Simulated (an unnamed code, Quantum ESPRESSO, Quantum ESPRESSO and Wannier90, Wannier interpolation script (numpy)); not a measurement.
**free-standing triangular Pt monolayer, spacing 3.288 A: anomalous Hall and Nernst conductivities from Wannier functions**

How large a transverse current does the Berry curvature of free-standing triangular Pt monolayer, spacing 3.288 A drive, and how does it follow the filling?

Program: Quantum ESPRESSO and Wannier90. Level of theory: PBE, plane waves, spinors with spin–orbit coupling; Wannier interpolation. Results are calculated unless marked as measured.

**1. The starting structure**

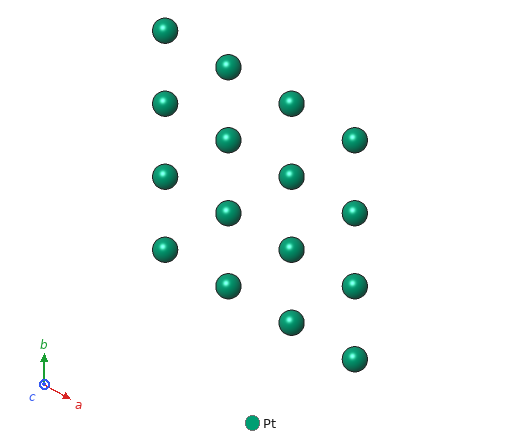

The cell as given, from above (platinum teal). 3×3×1 cells are drawn. Some periodic images of atoms are drawn too.

The cell holds 1 atom: 1 Pt. Cell: a = 3.288 Å, b = 3.288 Å, c = 14.000 Å, α = 90.0°, β = 90.0°, γ = 120.0°. model lattice. Vacuum lies along c.

As a file:

```cif
data_structure
_symmetry_space_group_name_H-M 'P 1'
_symmetry_Int_Tables_number 1
_cell_length_a 3.2880
_cell_length_b 3.2880
_cell_length_c 14.0000
_cell_angle_alpha 90.000
_cell_angle_beta 90.000
_cell_angle_gamma 120.000
_cell_volume 131.08
loop_
_atom_site_label
_atom_site_type_symbol
_atom_site_fract_x
_atom_site_fract_y
_atom_site_fract_z
_atom_site_occupancy
Pt1 Pt 0.00000 0.00000 0.50000 1
```

 

**2. Self-consistent run**

Without spin–orbit coupling the anomalous Hall conductivity of a collinear magnet vanishes, so the run uses two-component states. It also sets the energy scale for the windows of the Wannier step. With the coupling on, the direction of the moments lowers the symmetry and decides which components may be finite.

Starting order: parallel moments, majority spin along (0.00, 0.00, 1.00).

Input file scf.in:

```
&control
  calculation = 'scf', prefix = 'w', outdir = './tmp', pseudo_dir = './pseudo'
/
&system
  ibrav = 0, nat = 1, ntyp = 1
  ecutwfc = 85
  occupations = 'smearing', smearing = 'fd', degauss = 0.003675
  nbnd = 29
  noncolin = .true., lspinorb = .true.
  starting_magnetization(1) = 0.050, angle1(1) = 0.0000, angle2(1) = 0.0000
/
&electrons
  conv_thr = 1e-09, mixing_beta = 0.4, mixing_mode = 'plain', electron_maxstep = 100
/
CELL_PARAMETERS angstrom
 3.28800000 0.00000000 0.00000000
 -1.64400000 2.84749200 0.00000000
 0.00000000 0.00000000 14.00000000
ATOMIC_SPECIES
 Pt 1.0 Pt.upf
ATOMIC_POSITIONS crystal
 Pt 0.00000000 0.00000000 0.50000000
K_POINTS automatic
 9 9 1 0 0 0
```

On the command line:

```console
OMP_NUM_THREADS=1 mpirun -n 2 pw.x -nk 2 -in scf.in > scf.out
```

The log of the run:

```text
[excerpt: banner, timings and solver notes left out]
Program PWSCF v.7.5 starts
     bravais-lattice index     =            0
     lattice parameter (alat)  =       6.2134  a.u.
     unit-cell volume          =     884.5430 (a.u.)^3
     number of atoms/cell      =            1
     number of atomic types    =            1
     number of electrons       =        18.00
     number of Kohn-Sham states=           29
     kinetic-energy cutoff     =      85.0000  Ry
     charge density cutoff     =     340.0000  Ry
     scf convergence threshold =      1.0E-09
     mixing beta               =       0.4000
     number of iterations used =            8  plain     mixing
     Exchange-correlation= PBE
                           (   1   4   3   4   0   0   0)
     Noncollinear calculation with spin-orbit
     celldm(1)=   6.213419  celldm(2)=   0.000000  celldm(3)=   0.000000
     celldm(4)=   0.000000  celldm(5)=   0.000000  celldm(6)=   0.000000
     crystal axes: (cart. coord. in units of alat)
               a(1) = (   1.000000   0.000000   0.000000 )
               a(2) = (  -0.500000   0.866026   0.000000 )
               a(3) = (   0.000000   0.000000   4.257908 )
     reciprocal axes: (cart. coord. in units 2 pi/alat)
               b(1) = (  1.000000  0.577350 -0.000000 )
[... cut ...]
     estimated scf accuracy    <       0.00000424 Ry
     total magnetization       =    -0.00     0.00     0.16 Bohr mag/cell
     absolute magnetization    =     0.22 Bohr mag/cell
     iteration #100     ecut=    85.00 Ry     beta= 0.40
     total energy              =    -261.42143597 Ry
     estimated scf accuracy    <       0.00000711 Ry
     total magnetization       =    -0.00     0.00     0.16 Bohr mag/cell
     absolute magnetization    =     0.21 Bohr mag/cell
     End of self-consistent calculation
     convergence NOT achieved after 100 iterations: stopping
     XML data file, charge density
     Called by init_run:
     Called by electrons:
     Called by c_bands:
     Called by *egterg:
     Called by h_psi:
                                        0.00s GPU  (    2162 calls)
     General routines
     Parallel routines
=------------------------------------------------------------------------------=
   JOB DONE.
=------------------------------------------------------------------------------=
=------------------------------------------------------------------------------=
   JOB DONE.
=------------------------------------------------------------------------------=
```

Run time: 17 min. Hardware: 2 MPI ranks of Intel Xeon at 2.70GHz, shared host.

No converged result was reached; the numbers in the log don't describe the system.

**3. Outcome**

```
Hall conductivities : none obtained
```

What this shows: The self-consistent run didn't converge, so no Wannier model was built.

[Logs and program files are shortened in this print: banners, set-up blocks, solver, clock and traceback lines can be left out without a mark of their own.]

[Logs are printed without paths, hosts, clocks, repeated set-up lines and the standing remarks that a program may print on its own settings, such as how far it seeks lower states.]

[Hosts, paths, dates, database ids (printed as entryN), source tags and the programs' standing remarks are cut or masked in the printed files.]

[Where a cell is said to come from a database of computed structures, the database is the Materials Project.]

[Lattice constants of own cells that a recipe calls measured were typed without a cited source.]
